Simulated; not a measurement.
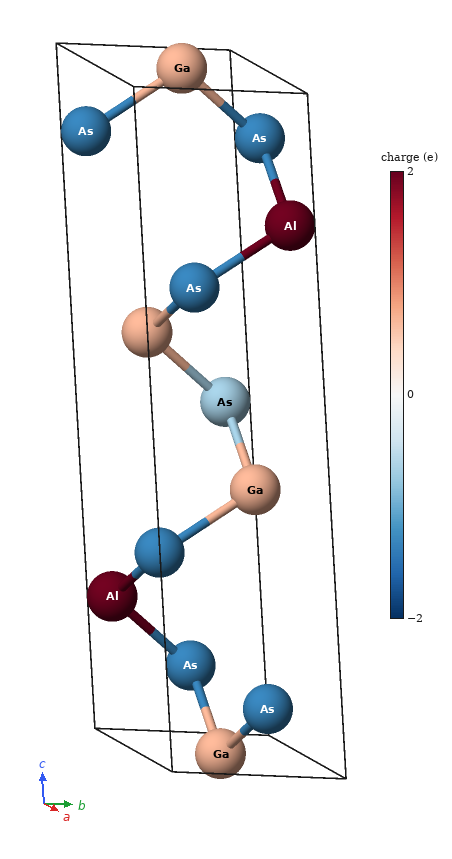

An orthographic ball-and-stick view of the structure, slightly off an axis. The cell (the run's own, in a reduced setting) is drawn as a box. The atoms of this Al2Ga3As5 cell are coloured by their Bader charge.

Computational set-up: unnamed code, DFT PBE, scalar-relativistic, plane waves, PAW, a kinetic-energy cutoff of 420 eV, k-points about 0.22 Å⁻¹ apart, Gaussian smearing of 0.02 eV, no spin polarisation.

> What do the colours say about charge transfer?

Most positive: Al; most negative: As. Charges: about Al +1.9 e; Ga +0.7 e; As -1.3 to -0.7 e.

It derives from a structure type filled with these elements by a generator (whether the compound takes this form wasn't checked). Earlier steps of the study, as a rule a relaxation of our own, may have changed the cell and positions, so they can lie some per cent off the listed ones. An electronic-structure calculation with the program was run on it.

Time and hardware: the PBE single point behind this (10 atoms in its input) needed 5.7 min on 4 threads of Arm Neoverse V1, with a peak memory of 3.4 GiB. The host was shared, and the program was a development build.
